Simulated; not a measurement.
# C2H8O2Ti: what the fields show

Input

```
crystal:
  periodic: [false, false, false]
  atoms:
    - {symbol: C, position_ang: [-1.654697, 0.564027, 0.048462]}
    - {symbol: C, position_ang: [1.166798, -0.578293, 1.174793]}
    - {symbol: O, position_ang: [0.112675, -1.383028, -1.677501]}
    - {symbol: O, position_ang: [1.076433, 1.399149, -1.269383]}
    - {symbol: Ti, position_ang: [0.233072, 0.001458, -0.574613]}
    - {symbol: H, position_ang: [-1.577710, 1.388611, 0.778061]}
    - {symbol: H, position_ang: [-2.262183, 0.900683, -0.808510]}
    - {symbol: H, position_ang: [-2.159837, -0.290496, 0.530934]}
    - {symbol: H, position_ang: [1.191324, 0.267178, 1.883836]}
    - {symbol: H, position_ang: [2.200756, -0.905435, 0.973089]}
    - {symbol: H, position_ang: [0.611427, -1.412717, 1.636825]}
    - {symbol: H, position_ang: [-0.243194, -2.274670, -1.672503]}
    - {symbol: H, position_ang: [1.325538, 2.288932, -1.008792]}
basis:
  gaussian: {orbitals: def2-SVPD}
hamiltonian: {xc: {name: PBE0}}
output: {forces: true, orbitals: {seedname: orbitals}}
```

Run with:

```sh
dft run input.yaml --threads 2 --pin off --max-ram 6090MiB --events-out events.jsonl --progress --plain --runs-dir runs
```

Geometry: PBE0-D4/def2-SVP.

Level of theory: isolated molecule in a Gaussian basis; Kohn-Sham density functional theory, functional PBE0.

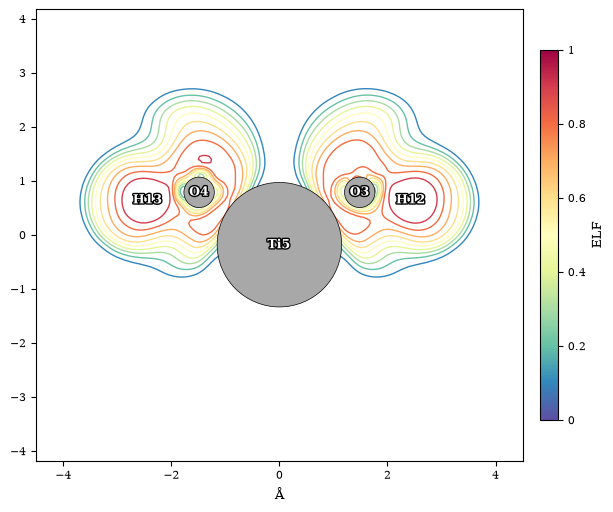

Figure 1. Electron localisation function on the plane of atoms O3, Ti5 and O4. Grey discs cover the atomic cores.

**Interpret the plot.**

The section cuts through O, Ti and H sites. Ti–O (1.77 Å): the ELF peaks at about 0.85 in the valence shell of O, 0.5 Å from its nucleus, and is about 0.20 at the midpoint. O–H (0.96 Å): the ELF climbs to about 1 towards the hydrogen, as it does in any bond to H; an ordinary covalent bond to hydrogen.

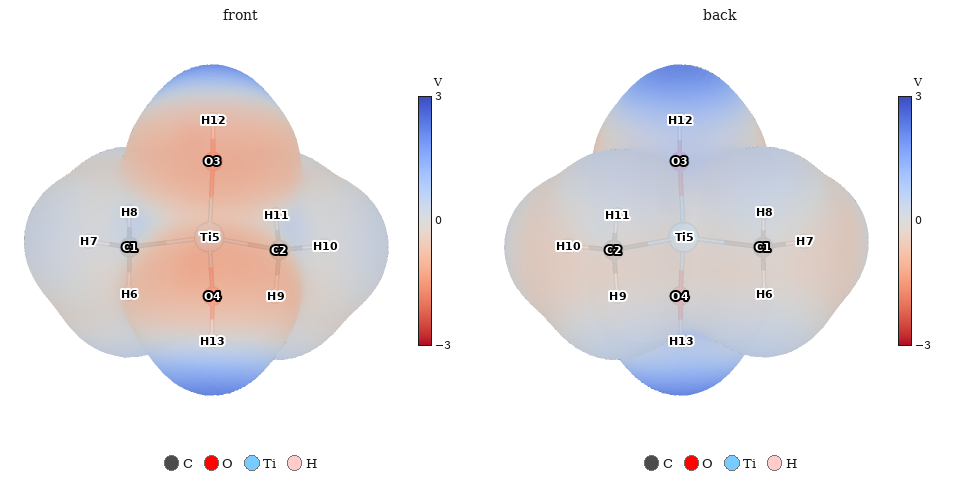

Figure 2. The electrostatic potential painted on the density surface at 0.001 e/bohr³, seen from the front and from behind; red is negative and blue positive.

**Where is the surface potential most negative and most positive?**

The most negative region (about −1.2 V) lies over O3 and O4, the most positive (about +2.0 V) over H12 and H13.

**How polar is the molecule by this calculation?**

Its dipole moment is 0.96 D.

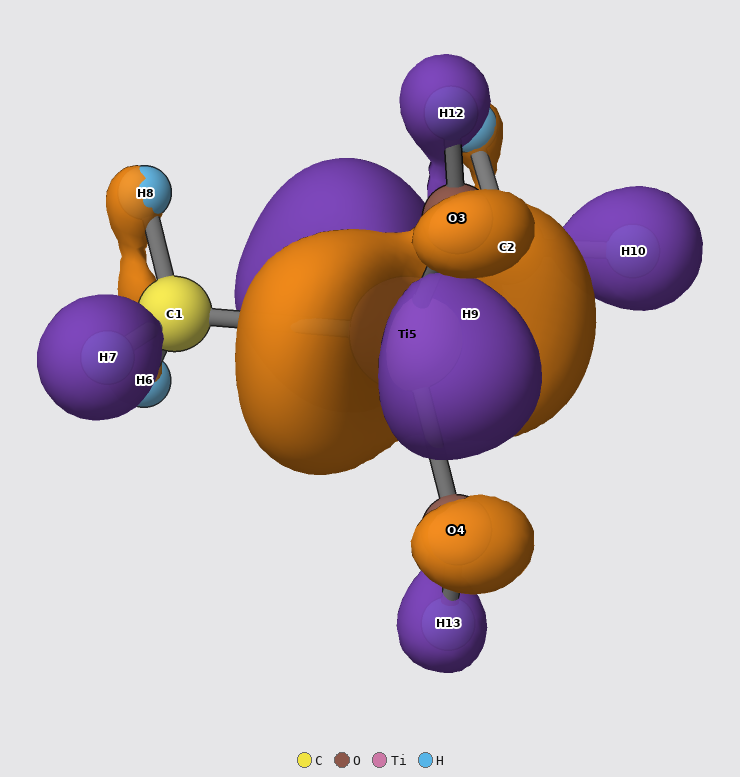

Figure 3. One frontier orbital at ±0.08 Å⁻³ᐟ² (orange and purple are the two phases), seen at a tilt.

**Which orbital is it: HOMO or LUMO?**

The LUMO, at −1.55 eV. Its weight (Hirshfeld) is mainly on Ti5 (about 80 %).

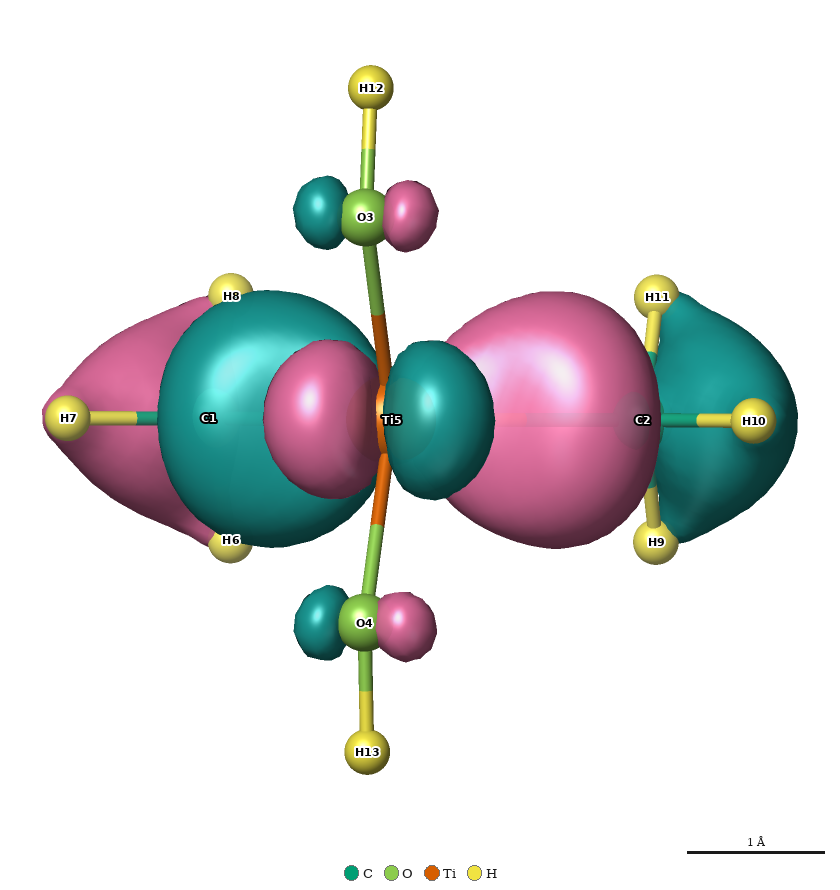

Figure 4. The HOMO at ±0.15 Å⁻³ᐟ² (teal and pink are the two phases), seen at a tilt.

**What is the character of this orbital?**

It lies mainly on Ti5 (about 30 %), C1 (about 25 %) and C2 (about 25 %). Its energy is −7.64 eV.

Timing: the run behind this (13 atoms in its input) took 9 s of wall time on 2 threads of Arm Neoverse V1. The host was shared, and the program was a development build.
